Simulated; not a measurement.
## Electronic structure of AlBrFHO (SMILES [OH][Al]([F])[Br]) in real space

Input

```
crystal:
  periodic: [false, false, false]
  atoms:
    - {symbol: O, position_ang: [0.718757, 1.066090, 0.264369]}
    - {symbol: Al, position_ang: [0.094680, -0.425883, -0.175342]}
    - {symbol: F, position_ang: [1.121104, -1.548272, -0.773976]}
    - {symbol: Br, position_ang: [-2.069359, -0.939604, 0.022153]}
    - {symbol: H, position_ang: [0.184720, 1.773870, 0.621396]}
basis:
  gaussian: {orbitals: def2-TZVPP}
hamiltonian: {xc: pbe0, dispersion: d4}
output: {orbitals: {seedname: orbitals}}
```

Run with:

```sh
dft run in.yaml --threads 2 --pin off --events-out ev --progress --plain --max-ram 22528MiB --backend cpu
```

Geometry: PBE0-D4/def2-TZVP.

These are results of RKS PBE0-D4/def2-TZVPP, not measurements.

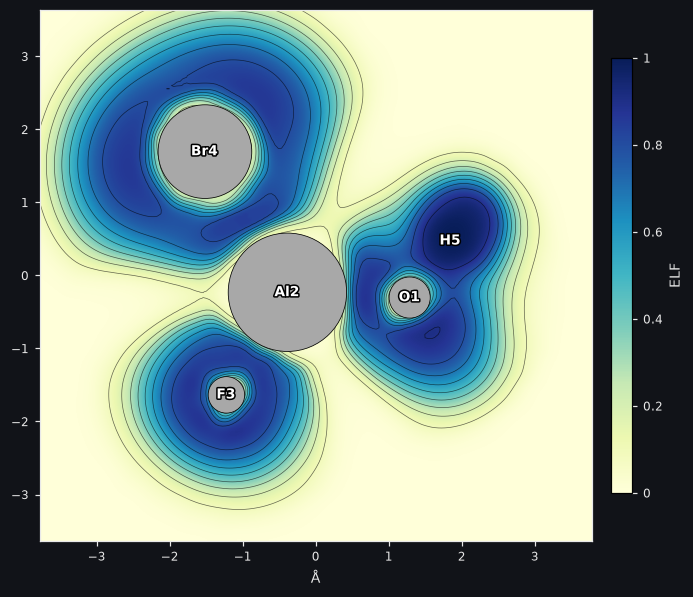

Figure 1. Electron localisation function on the molecular plane. Grey discs cover the atomic cores.

Q: Read the bonding off the picture.

A: The plane passes through O, Al, F, Br and H nuclei.
Al–F (1.63 Å): the ELF peaks at about 0.85 in the valence shell of F, 0.5 Å from its nucleus, and is about 0.35 at the midpoint.
Al–O (1.68 Å): the ELF peaks at about 0.90 in the valence shell of O, 0.6 Å from its nucleus, and is about 0.50 at the midpoint.
Al–Br (2.23 Å): the ELF peaks at about 0.85 in the valence shell of Br, 1.1 Å from its nucleus, and is about 0.85 at the midpoint.
O–H (0.96 Å): the ELF climbs to about 1 towards the hydrogen, as it does in any bond to H; an ordinary covalent bond to hydrogen.
The ELF also peaks beside F3, O1 and Br4, away from the bonds: lone-pair regions.

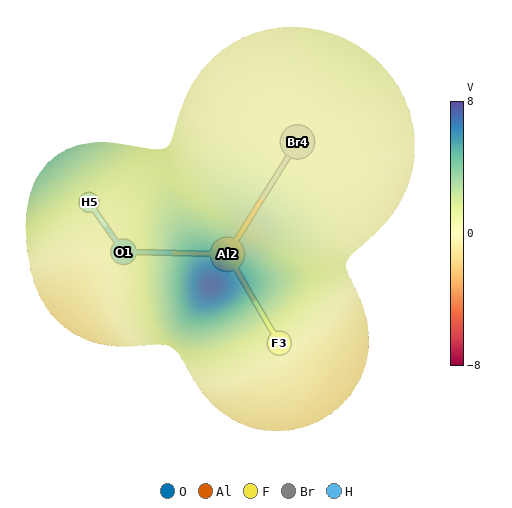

Figure 2. The molecular electrostatic potential painted on the density surface at 0.004 e/bohr³, seen at a tilt; the colour scale runs from red (negative) to blue (positive).

Q: Which sites attract a positive test charge, and which a negative one?

A: A positive charge is drawn to the negative regions and a negative charge to the positive ones. The most negative region (about −1.3 V, or −30 kcal/mol for a unit charge) lies over O1, the most positive (about +7.1 V, or +164 kcal/mol for a unit charge) over Al2. Br4 shows a σ-hole: about +0.7 V, or +16 kcal/mol for a unit charge at the tip opposite its bond, against about 0.0 V on its flanks. O1 is a likely acceptor of a hydrogen bond.

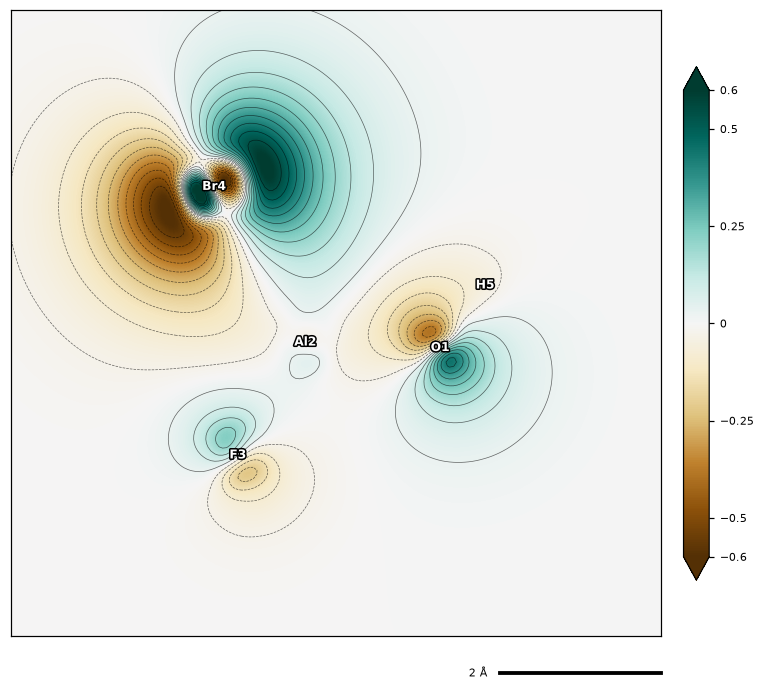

Figure 3. One frontier orbital on the molecular plane (values in Å⁻³ᐟ²; the overall sign is arbitrary).

Q: Which orbital is it: HOMO or LUMO?

A: The HOMO, at −8.95 eV. It lies mainly on Br4 (about 85 %); it is symmetric in the molecular plane (an in-plane orbital: σ, lone-pair or in-plane π type); largely a lone pair of Br4.

Timing: the PBE0-D4/def2-TZVPP single point behind this (5 atoms in its input) took 2.7 s of wall time on 2 threads of AMD EPYC 7R13. The host was shared, so the time is rough. The program was a development build.
